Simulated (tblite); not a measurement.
**Relaxed scan of C₅H₇FSn**

The run: relaxed scan of C₅H₇FSn. Method and program: GFN2-xTB relaxed scan under a harmonic restraint, gas phase (tblite 0.8.0).

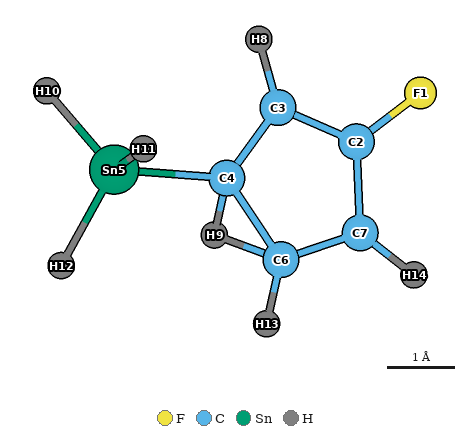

Figure 1. The structure as given in the input (ball-and-stick view, seen at a tilt; atoms are numbered from 1 in the order of the input). Sticks mark near contacts. Bond lengths as drawn: C–C 1.38 to 1.50 Å, C–F 1.35 Å, C–H 1.07 to 1.29 Å, C–Sn 2.12 Å and H–Sn 1.65 to 1.66 Å.

Input
```
{"job": {"xc": "GFN2-xTB", "basis": "xTB", "coordinate": [["d", [8, 3], 1], ["d", [8, 5], -1]], "kind": "drive"}, "charge": 0, "multiplicity": 1}
F      2.763873     2.666078     2.003152
C      2.492333     1.655959     1.157388
C      1.219537     1.307987     0.749030
C      1.331800     0.240286    -0.155258
Sn    -0.224884    -1.041656    -0.807722
C      2.798427    -0.042267    -0.271492
C      3.458049     0.851309     0.568775
H      0.303897     1.774535     1.056579
H      2.084414     0.579995    -1.140962
H     -1.574973    -0.167983    -1.193488
H     -0.607099    -2.142092     0.362726
H      0.293342    -1.850475    -2.160519
H      3.223030    -0.910353    -0.743439
H      4.517606     0.919448     0.722250
```

The first line tells a small driver script what to run in tblite; the rest is the geometry in Å.

Run on 1 CPU thread, shared host.

Command:
```bash
OMP_NUM_THREADS=1 python <driver script> task.json out
```

Log
```
point  coordinate     E/eV
  0     -0.176     -571.25977
  1     -0.348     -571.46207
  2     -0.498     -571.70946
  3     -0.633     -571.94754
  4     -0.759     -572.15394
  5     -0.878     -572.31426
  6     -0.990     -572.41562
  7     -1.095     -572.45125
```

Summary

```csv
quantity,value
outcome,converged
wall time,1.6 s
peak memory,0.19 GiB
```

Hardware: one thread of Arm Neoverse V1. The machine was shared with other jobs.
